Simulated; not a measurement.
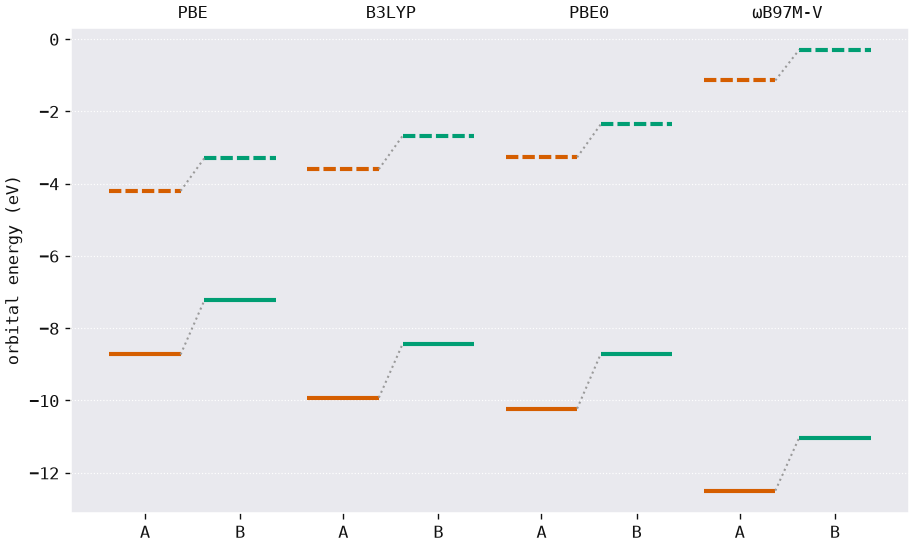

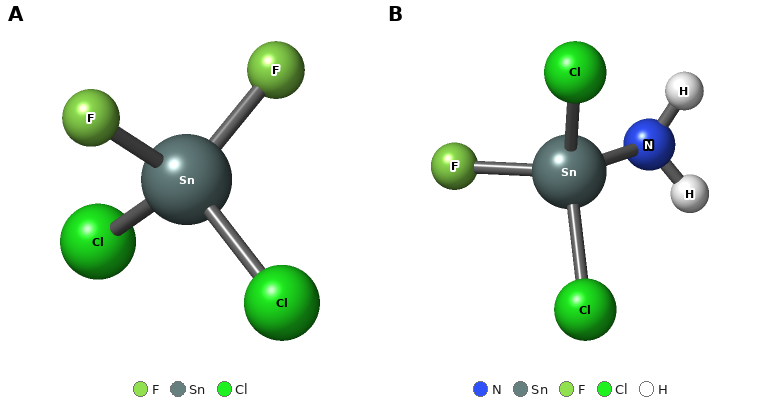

One change: A, SnCl₂F₂ (SMILES [F][Sn]([F])([Cl])[Cl]), becomes B, SnNH₂Cl₂F (SMILES [NH2][Sn]([F])([Cl])[Cl]). F on Sn is replaced by NH₂. HOMO (solid) and LUMO (dashed) computed in def2-TZVPP at PBE0-D4/def2-TZVP geometries, both minima by their frequencies, gas phase.

Question: What does the change do to HOMO and LUMO?

Answer: PBE: the HOMO rises by 1.50 eV, the LUMO rises by 0.91 eV, and the separation goes from 4.53 to 3.94 eV. B3LYP: the HOMO rises by 1.49 eV, the LUMO rises by 0.92 eV, and the separation goes from 6.32 to 5.76 eV. PBE0: the HOMO rises by 1.52 eV, the LUMO rises by 0.92 eV, and the separation goes from 6.95 to 6.35 eV. ωB97M-V: the HOMO rises by 1.47 eV, the LUMO rises by 0.85 eV, and the separation goes from 11.35 to 10.73 eV.

Question: Do the functionals agree on the effect?

Answer: They agree on the direction for both levels; the HOMO shift lies between 1.47 and 1.52 eV and the LUMO shift between 0.85 and 0.92 eV, while the separations themselves differ by up to 6.8 eV between functionals.

Known limits of this run: core potentials past krypton; spin-orbit coupling is left out, and with Sn it can shift these values.
